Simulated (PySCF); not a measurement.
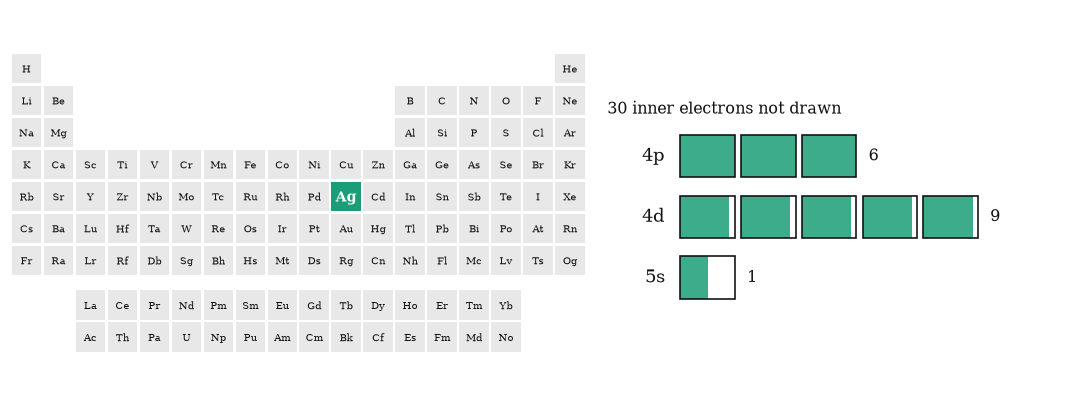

Figure 1. Left, the place of silver in the periodic table; right, the outer shells of the nominal configuration: a box for each of the 2l + 1 orbitals, shaded by the share of the shell that is filled, with the electron count at the right.

## Atomic calculation for Ag⁺

- system: Ag⁺, configuration 1s2 2s2 2p6 3s2 3p6 3d10 4s2 4p6 4d9 5s1, multiplicity 3.
- method: unrestricted PBE0, x2c-QZVPPall, spin-free X2C-1e, Gaussian nucleus (PySCF)

## Input
```python
from pyscf import gto, scf, dft, mp, cc
import basis_set_exchange as bse
mol = gto.M(atom="Ag 0 0 0", charge=1, spin=2, symmetry="D2h",
            basis=gto.basis.parse(bse.get_basis("x2c-QZVPPall", elements=["Ag"], fmt="nwchem")),
            nucmod="G")
mf = dft.UKS(mol, xc="PBE0").sfx2c1e()
mf.irrep_nelec = {'Ag': (9, 7), 'B1g': (2, 2), 'B2g': (2, 2), 'B3g': (2, 2), 'B1u': (3, 3), 'B2u': (3, 3), 'B3u': (3, 3)}
mf.kernel()
```

The script is an equivalent of what the driver set up; the driver started from orbitals of its own, so the log can be shorter than this script's would be, and it computed the properties (radii, ⟨L²⟩, response) afterwards. It held the occupations shell by shell, which the script's counts by irreducible representation don't always enforce.

Hardware: 1 CPU thread, shared host.

## Output (extracts)
```
damping factor = 0
level_shift factor = 0
DIIS = <class 'pyscf.scf.diis.CDIIS'>
diis_start_cycle = 1
diis_space = 10
diis_damp = 0
SCF conv_tol = 1e-09
SCF conv_tol_grad = None
number electrons alpha = 24  beta = 22
XC functionals = PBE0
    C. Adamo and V. Barone.,  J. Chem. Phys. 110, 6158 (1999)
    M. Ernzerhof and G. E. Scuseria.,  J. Chem. Phys. 110, 5029 (1999)
cycle= 1 E= -5314.66453058507  delta_E= -0.0173  |g|= 0.0362  |ddm|= 0.299
cycle= 2 E= -5314.66467876785  delta_E= -0.000148  |g|= 0.0164  |ddm|= 0.058
cycle= 3 E= -5314.66470213567  delta_E= -2.34e-05  |g|= 0.00728  |ddm|= 0.00772
cycle= 4 E= -5314.66470991618  delta_E= -7.78e-06  |g|= 0.000506  |ddm|= 0.00478
cycle= 5 E= -5314.66471000181  delta_E= -8.56e-08  |g|= 8e-05  |ddm|= 0.000768
cycle= 6 E= -5314.66471000477  delta_E= -2.96e-09  |g|= 1.79e-05  |ddm|= 0.000147
cycle= 7 E= -5314.66471000493  delta_E= -1.61e-10  |g|= 2.51e-06  |ddm|= 2.44e-05
converged SCF energy = -5314.66471000493  <S^2> = 2.0008757  2S+1 = 3.0005837
```

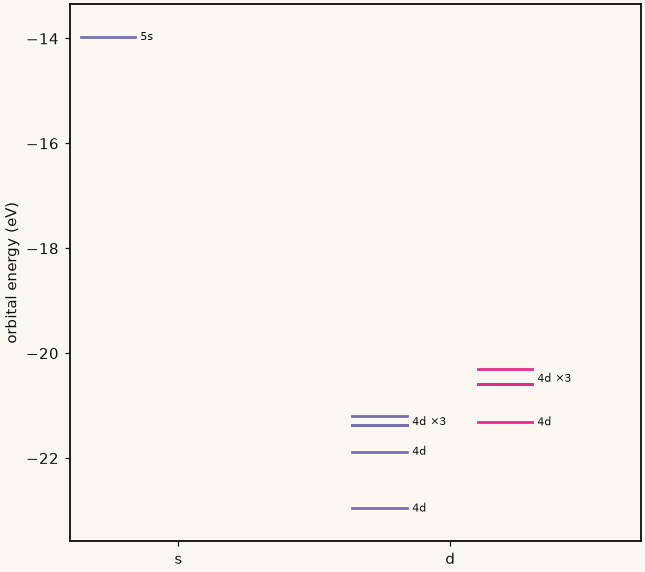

Figure 2. Orbital energies of the mean field, from the top down to −23.0 eV, by angular momentum, α spin at the left of each column and β at the right; ×n counts the orbitals under one label. Empty levels that the record names by l alone aren't drawn. The highest filled orbital is 5s α at −14.0 eV, the lowest empty one d β at −16.1 eV.

## Summary

| quantity | value |
| --- | --- |
| outcome | converged |
| total energy | −5314.6647 hartree |
| ⟨S²⟩ | 2.001 |
| ⟨L²⟩ | 6.01 |
| SCF iterations | 7 |
| CPU time | 7.7 s (integrals apart) |

## Remarks

This is not the ground configuration of the species.
